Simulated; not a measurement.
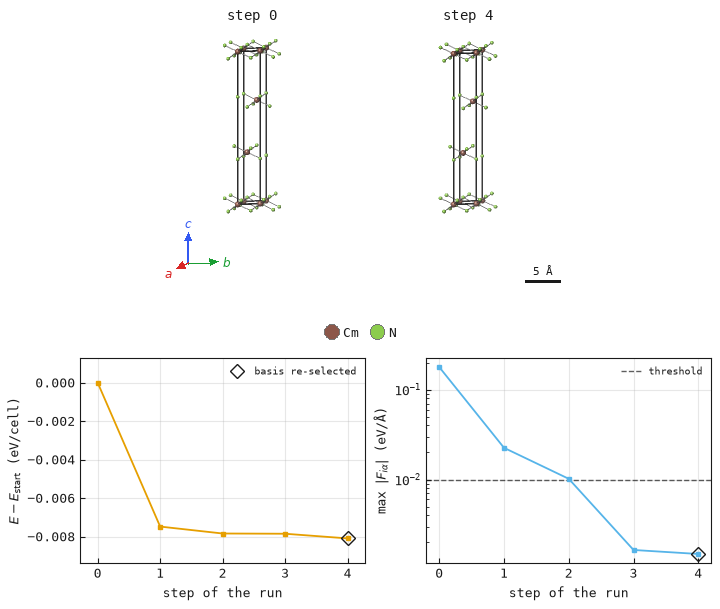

First and last geometry of a relaxation of a crystal of CmN2 (built on the CdCl2 type), with the history of the run. Style: ball-and-stick. Shown: the conventional cell (3 times the calculation's cell), slightly off an axis. Lengths and directions refer to the drawn axes.

Case: volume × 0.960.

These are results of DFT PBEsol, scalar-relativistic, plane waves, PAW, not measurements.

The input:
```yaml
crystal:
  lattice:
    - [1.7082515917, 0.9862595163, 7.5179612647]
    - [-1.7082515917, 0.9862595163, 7.5179612647]
    - [0.0, -1.9725190327, 7.5179612647]
  atoms:
    - { symbol: Cm, position: [0.0, 0.0, 0.0], spin: 5.03 }
    - { symbol: "N", position: [0.2959636014, 0.2959636014, 0.2959636014] }
    - { symbol: "N", position: [0.7040363986, 0.7040363986, 0.7040363986] }
basis:
  ecutwfc: 420
  ecutrho_ratio: 4
kpoints:
  mp_grid: { grid: [10, 10, 10] }
hamiltonian:
  xc: pbesol
scf:
  occupations: { method: gaussian, width: 0.05 }
output:
  forces: true
  stress: true
  eigenvalues: true
  populations: true
magnetization:
  spin_polarized: true
relax:
  f_tol: 0.01
  max_steps: 40
  cell: { stress_tol: 0.1, fix: [volume] }
```

Command:
```bash
dft run input.yaml --threads 4 --pin off --max-ram 4096MiB --backend cpu --events-out ev --progress --plain --runs-dir out
```

Q: Did the run converge, and what did it change?

A: It converged. Over 3 accepted moves (4 points after the start) the energy falls by 8.1 meV per cell of the calculation. Largest force component: 0.18 eV/Å at the start, 0.0015 eV/Å at the end. The pressure goes from 1.61 to 0.02 GPa. At 1 point the geometry stayed and the basis and grid were re-selected for the new cell (energy shift of 0.2 meV per cell of the calculation at most each time). The largest moves relative to the cell, 0.017 Å, are those of N2 and N3. N3 goes along +c. Cm stays in place. The drawn cell changes at constant volume: a = b 3.417 → 3.440 Å (+0.7 %), c 22.554 → 22.246 Å (−1.4 %). Among the contacts that change: Cm1–N2 2.145 → 2.160 Å. The space group stays R-3m (No. 166). The run may lie on a higher electronic state than the lowest, so the end point isn't shown to be the ground-state structure. The run took of the order of 2.8 core-minutes on a shared host.

```tsv
step	E − E(0), meV/atom	largest force component, eV/Å	pressure, GPa	note
0	0.00	0.1780	1.61	
1	-2.49	0.0225	0.34	
2	-2.61	0.0102	0.03	
3	-2.62	0.0016	0.02	
4	-2.70	0.0015	0.02	same geometry, new basis
```
